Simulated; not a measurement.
**Geometry relaxation of AlH2Cl2**

The run: geometry relaxation of AlH2Cl2, multiplicity 2. Method and program: UKS PBE-D4/def2-SVP.

The input holds or restrains some coordinates. It belongs to a series of runs on one base structure; here: pulled along the bonds that form and break, towards end A. Figures and captions count atoms from 1; the log counts them from 0 in places.

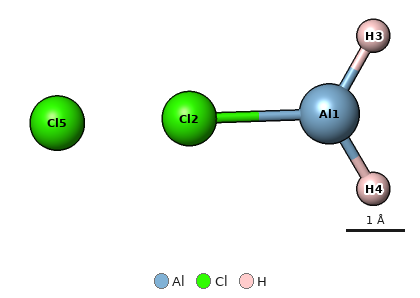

*The structure as given in the input (ball-and-stick view, seen at a tilt; atoms are numbered from 1 in the order of the input). Sticks mark near contacts.*

**Input**
```yaml
crystal:
  periodic: [false, false, false]
  atoms:
    - { symbol: Al, position_ang: [0.0, 0.0, 0.0] }
    - { symbol: Cl, position_ang: [0.0, 0.0, 2.48] }
    - { symbol: H, position_ang: [1.351, 0.0, -0.78] }
    - { symbol: H, position_ang: [-1.351, 0.0, -0.78] }
    - { symbol: Cl, position_ang: [0.0, 0.0, 4.82] }
magnetization:
  spin_polarized: true
  initial_magnetization: 1
basis:
  gaussian: { orbitals: def2-SVP }
hamiltonian:
  xc: pbe
  dispersion: d4
relax:
  f_tol: 0.15
  max_steps: 25
  restrain:
    - { distance: [1, 4], at: 3.24, k: 30.0 }
    - { distance: [0, 1], at: 2.23, k: 30.0 }
output:
  orbitals: {}
```

Command:
```bash
dft run input.yaml --threads 1 --pin off --max-ram 2048MiB --backend cpu --events-out ev --progress --plain --runs-dir out
```

**Log**
```
The last accepted step is kept in [file] (removed where the run ends without a failure and the disk answers)
Engine: dft, aarch64-unknown-linux-gnu
Functional definition: PBE
  parameter kappa = 0.804
  parameter beta = 0.06672455060314922
  exchange = pbe_x(kappa = kappa, mu = beta*pi^2/3)
  correlation = pbe_c(beta = beta)
699 factors; their error is unknown
mean field evaluation 1: about -31648.1442 eV, gradient 1.3e1 eV
mean field evaluation 2: about -31646.7270 eV, gradient 1.9e1 eV
mean field evaluation 4: about -31649.4348 eV, gradient 9.3e-1 eV
mean field evaluation 8: about -31649.4403 eV, gradient 4.4e-2 eV
mean field evaluation 16: about -31649.3979 eV, gradient 2.5e-5 eV
mean field evaluation 32: about -31648.4031 eV, gradient 7.3e-4 eV
mean field -31649.39786721 eV, -1163.0939188877 hartree, gradient 2.5e-5 eV, S^2 0.752169; 7 other end points of the search recorded, 0 dependent functions left out
the calculation of the forces begins
reference -31649.39790521 eV, -1163.0939202842 hartree; 25, 24 occupied and 39, 40 virtual orbitals, 699 factors
relax step   1: F+E_penalty+E_count = -31649.48526630 eV  Δ(F+E_penalty+E_count) = +0.000e0 eV  max|allowed force component| = 3.282e0 eV/Å  E_restraint = 13.08750000 eV  max|allowed force component, restraints' pulls added| = 3.778e1 eV/Å  Δτ_max = 0.0000 Å  (160 SCF iters, accepted)
  distance Cl 1 - Cl 4 = 2.3400 Å
  distance Al 0 - Cl 1 = 2.4800 Å
these checks for a lower state are left out or cut short: starts, cluster_reference, orbital_swaps, neighbouring_geometries, increment
699 factors; their error is unknown
mean field -31650.01729167 eV, -1163.1166823166 hartree, gradient 1.5e-5 eV, S^2 0.751338; 0 other end points of the search recorded, 0 dependent functions left out
the calculation of the forces begins
reference -31650.01732965 eV, -1163.1166837122 hartree; 25, 24 occupied and 39, 40 virtual orbitals, 699 factors
relax step   2: F+E_penalty+E_count = -31650.10222515 eV  Δ(F+E_penalty+E_count) = -6.170e-1 eV  max|allowed force component| = 1.571e0 eV/Å  E_restraint = 4.27487506 eV  max|allowed force component, restraints' pulls added| = 1.867e1 eV/Å  Δτ_max = 0.1950 Å  (39 SCF iters, accepted)
  distance Cl 1 - Cl 4 = 2.7075 Å
  distance Al 0 - Cl 1 = 2.2673 Å
these checks for a lower state are left out or cut short: starts, cluster_reference, orbital_swaps, neighbouring_geometries, increment
699 factors; their error is unknown
mean field evaluation 64: about -31650.0658 eV, gradient 1.3e-1 eV
mean field -31650.06628630 eV, -1163.1184828361 hartree, gradient 6.7e-6 eV, S^2 0.751356; 0 other end points of the search recorded, 0 dependent functions left out
the calculation of the forces begins
reference -31650.06632503 eV, -1163.1184842593 hartree; 25, 24 occupied and 39, 40 virtual orbitals, 699 factors
relax step   3: F+E_penalty+E_count = -31650.14651088 eV  Δ(F+E_penalty+E_count) = -4.429e-2 eV  max|allowed force component| = 1.025e0 eV/Å  E_restraint = 0.56579648 eV  max|allowed force component, restraints' pulls added| = 6.944e0 eV/Å  Δτ_max = 0.2000 Å  (40 SCF iters, accepted)
  distance Cl 1 - Cl 4 = 3.0458 Å
  distance Al 0 - Cl 1 = 2.2331 Å
these checks for a lower state are left out or cut short: starts, cluster_reference, orbital_swaps, neighbouring_geometries, increment
699 factors; their error is unknown
mean field -31650.08699352 eV, -1163.1192438122 hartree, gradient 8.4e-6 eV, S^2 0.751417; 0 other end points of the search recorded, 0 dependent functions left out
the calculation of the forces begins
reference -31650.08703240 eV, -1163.1192452411 hartree; 25, 24 occupied and 39, 40 virtual orbitals, 699 factors
relax step   4: F+E_penalty+E_count = -31650.16438724 eV  Δ(F+E_penalty+E_count) = -1.788e-2 eV  max|allowed force component| = 7.870e-1 eV/Å  E_restraint = 0.01575503 eV  max|allowed force component, restraints' pulls added| = 1.604e-1 eV/Å  Δτ_max = 0.1553 Å  (45 SCF iters, accepted)
  distance Cl 1 - Cl 4 = 3.2321 Å
  distance Al 0 - Cl 1 = 2.1986 Å
these checks for a lower state are left out or cut short: starts, cluster_reference, orbital_swaps, neighbouring_geometries, increment
699 factors; their error is unknown
mean field evaluation 96: about -31650.0891 eV, gradient 9.2e-6 eV
mean field -31650.08911714 eV, -1163.1193218539 hartree, gradient 9.2e-6 eV, S^2 0.751413; 0 other end points of the search recorded, 0 dependent functions left out
the calculation of the forces begins
reference -31650.08915611 eV, -1163.1193232862 hartree; 25, 24 occupied and 39, 40 virtual orbitals, 699 factors
relax step   5: F+E_penalty+E_count = -31650.16665605 eV  Δ(F+E_penalty+E_count) = -2.269e-3 eV  max|allowed force component| = 9.829e-1 eV/Å  E_restraint = 0.01527299 eV  max|allowed force component, restraints' pulls added| = 4.468e-2 eV/Å  Δτ_max = 0.0281 Å  (46 SCF iters, accepted)
  distance Cl 1 - Cl 4 = 3.2345 Å
  distance Al 0 - Cl 1 = 2.1986 Å
699 factors; their error is unknown
mean field evaluation 128: about -31649.8247 eV, gradient 4.7e0 eV
mean field evaluation 160: about -31650.0891 eV, gradient 2.0e-3 eV
mean field evaluation 192: about -31649.9679 eV, gradient 1.0e-3 eV
```

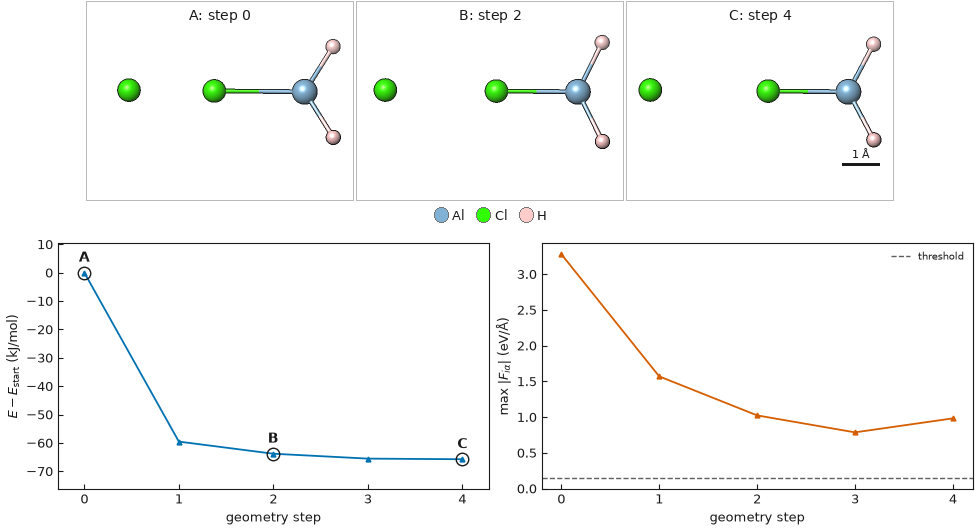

*Frames of the restrained relaxation (ball-and-stick view, seen at a tilt) above the curves, on which the letters mark them (the first geometry is step 0 here and step 1 in the log).*

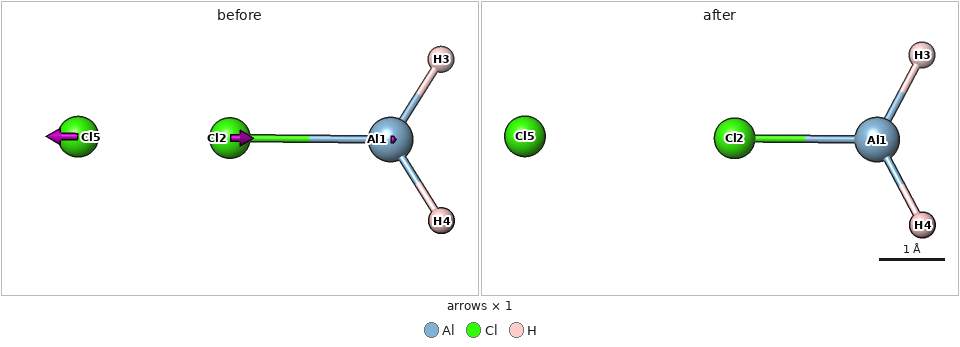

*Before (left) and after (right) the restrained relaxation, at one scale (ball-and-stick view, seen at a tilt). The pink arrows give the displacements, at true length.*

After 4 geometry steps the energy has fallen by 65.7 kJ/mol. The largest force component goes from 3.3 to 0.98 eV/Å. Cl5 moves most after the best rigid fit: 0.51 Å. Largest moves by element: Cl 0.51 Å, Al 0.10 Å, H 0.07 Å. Among the contacts that change: Al1–Cl2 2.480 → 2.199 Å, Al1–H3 1.560 → 1.584 Å. Among the angles that change: H3–Al1–H4 120.0° → 128.0°, Cl2–Al1–H3 120.0° → 116.0°. (Atoms are counted from 1 in the order of the input.)

```
mean field -31650.08911714 eV, -1163.1193218539 hartree, gradient 9.2e-6 eV, S^2 0.751413; 9 other end points of the search recorded, 0 dependent functions left out
the calculation of the forces begins
reference -31650.08915611 eV, -1163.1193232862 hartree; 25, 24 occupied and 39, 40 virtual orbitals, 699 factors
Total energy: -31650.16669502 eV, -1163.1221727885 hartree
Atom 0 at    -0.000000    -0.000005    -0.100437 Å, force    -0.000000     0.000050     0.982936 eV/Å
Atom 1 at    -0.000000     0.000051     2.098133 Å, force     0.000000    -0.000024    -0.744823 eV/Å
Atom 2 at     1.423391    -0.000010    -0.795160 Å, force     0.044680    -0.000013    -0.034459 eV/Å
Atom 3 at    -1.423391    -0.000010    -0.795160 Å, force    -0.044680    -0.000013    -0.034459 eV/Å
Atom 4 at     0.000000    -0.000025     5.332625 Å, force     0.000000    -0.000001    -0.169196 eV/Å
Dipole moment:    -0.000000    -0.000013    -0.556059 e Å
```

**Trajectory as extended XYZ (Å, eV, eV/Å), 5 frames, from step=1 to step=5**
```
5
Properties=species:S:1:pos:R:3:forces:R:3 step=1 energy=-31649.48527
Al    0.0000    0.0000    0.0000    0.0000   0.0000   1.8362
Cl    0.0000    0.0000    2.4800    0.0000   0.0000  -3.2816
H     1.3510    0.0000   -0.7800    0.5300   0.0000   0.0644
H    -1.3510    0.0000   -0.7800   -0.5300   0.0000   0.0644
Cl    0.0000    0.0000    4.8200    0.0000   0.0000   1.3167
5
Properties=species:S:1:pos:R:3:forces:R:3 step=2 energy=-31650.10222
Al    0.0000    0.0000    0.0177    0.0000   0.0000   1.2001
Cl    0.0000    0.0000    2.2850    0.0000   0.0000  -1.5706
H     1.3557    0.0000   -0.7776    0.3576   0.0000   0.1317
H    -1.3557    0.0000   -0.7776   -0.3576   0.0000   0.1317
Cl    0.0000    0.0000    4.9925    0.0000   0.0000   0.1072
5
Properties=species:S:1:pos:R:3:forces:R:3 step=3 energy=-31650.14651
Al    0.0000    0.0000   -0.0865    0.0000   0.0000   1.0071
Cl    0.0000    0.0000    2.1466    0.0000   0.0000  -1.0246
H     1.4737    0.0000   -0.7563   -0.4001   0.0000   0.0965
H    -1.4737    0.0000   -0.7563    0.4001   0.0000   0.0965
Cl    0.0000    0.0000    5.1925    0.0000   0.0000  -0.1756
5
Properties=species:S:1:pos:R:3:forces:R:3 step=4 energy=-31650.16439
Al    0.0000    0.0000   -0.0829    0.0000   0.0000   0.7827
Cl    0.0000    0.0000    2.1156    0.0000   0.0000  -0.7870
H     1.4106    0.0000   -0.8202    0.0002   0.0000   0.0847
H    -1.4106    0.0000   -0.8202   -0.0002   0.0000   0.0847
Cl    0.0000    0.0000    5.3478    0.0000   0.0000  -0.1649
5
Properties=species:S:1:pos:R:3:forces:R:3 step=5 energy=-31650.16666
Al    0.0000    0.0000   -0.1004    0.0000   0.0001   0.9829
Cl    0.0000    0.0001    2.0981    0.0000   0.0000  -0.7448
H     1.4234    0.0000   -0.7952    0.0447   0.0000  -0.0345
H    -1.4234    0.0000   -0.7952   -0.0447   0.0000  -0.0345
Cl    0.0000    0.0000    5.3326    0.0000   0.0000  -0.1692
```

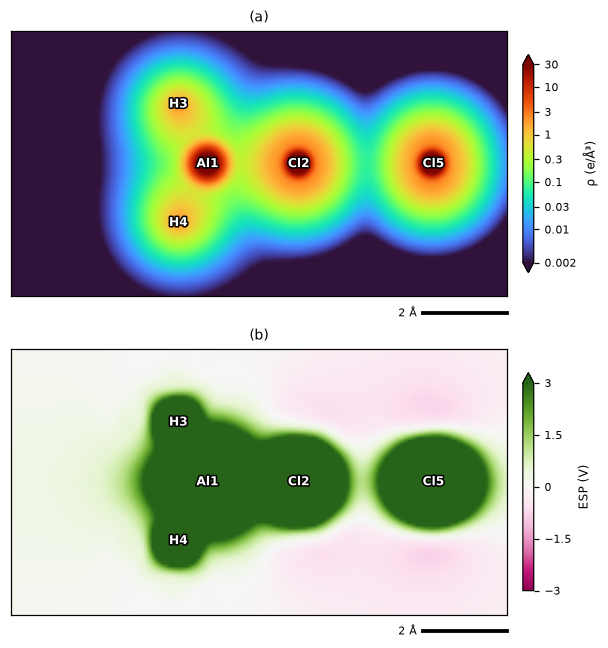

*(a) total electron density; (b) molecular electrostatic potential on the molecular plane.*

Cl2···Cl5 (3.23 Å): ρ is about 0.08 e/Å³ halfway (a non-bonded, intermolecular contact). Al–Cl (2.20 Å): ρ is about 0.58 e/Å³ halfway. Al–H (1.58 Å): ρ is about 0.55 e/Å³ halfway.

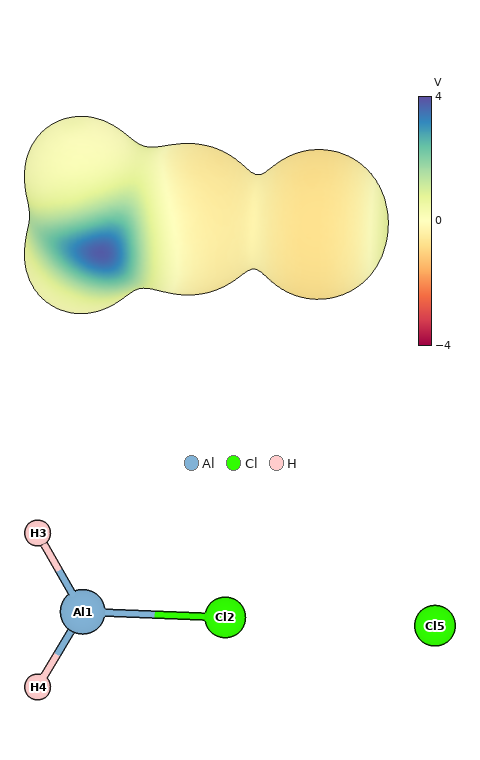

*The electrostatic potential painted on the density surface at 0.002 e/bohr³, seen at a tilt; red is negative and blue positive. The bare structure is drawn below in the same view.*

**Summary**

| quantity | value |
| --- | --- |
| outcome | converged under the restraints of the input |
| total energy | −31650.1667 eV |
| mean-field energy | −31650.0892 eV |
| ⟨S²⟩ | 0.751 |
| largest force (length of the vector) at the end, held atoms and coordinates included | 0.983 eV/Å |
| hardware | 1 thread of Arm Neoverse V2, 24 GiB of memory available, shared host |
| wall time | 38 s |
| peak memory | 0.15 GiB |
